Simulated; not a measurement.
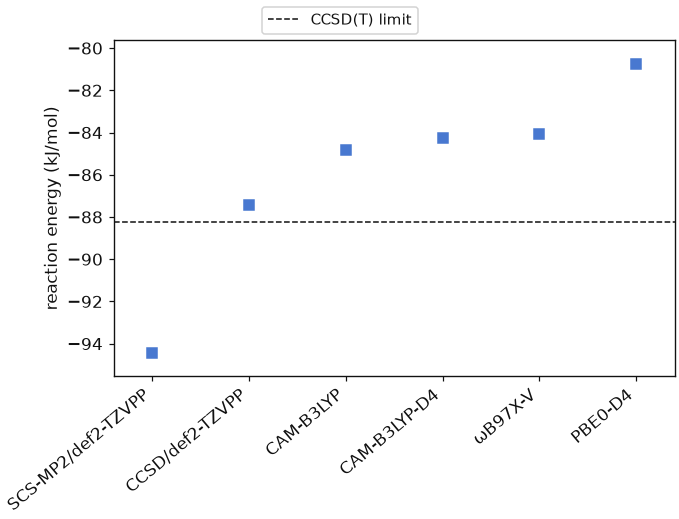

Electronic reaction energy of Si₂H₃F₃ (F[SiH2][SiH](F)F) + H₂S (S) → SiH₂SF₂ (F[SiH](F)S) + SiH₃F (F[SiH3]) (SMILES in brackets) at several levels (functionals in def2-TZVPP unless a basis is named), isolated molecules at PBE0-D4 triple-zeta geometries, minima by their frequencies, no zero-point or thermal terms. The line is frozen-core CCSD(T) at the basis limit (MP2 extrapolated from triple and quadruple zeta, plus CCSD(T) less MP2 in a smaller set). No dispersion term is added to CAM-B3LYP. The distance of SCS-MP2/def2-TZVPP and CCSD/def2-TZVPP to the limit includes basis error.

Q: What do zero-point energy and temperature add?

A: Zero-point change 3.9 kJ/mol; at 298.15 K and 1 bar the CCSD(T) limit plus thermal terms gives an enthalpy of reaction of −87.3 and a free energy of −85.0 kJ/mol (harmonic PBE0-D4 modes, ideal gas).

Q: What range do the values span, the line included?

A: From −94.4 kJ/mol (SCS-MP2/def2-TZVPP) to −80.7 kJ/mol (PBE0-D4).

Caveats: one conformer of each flexible molecule.
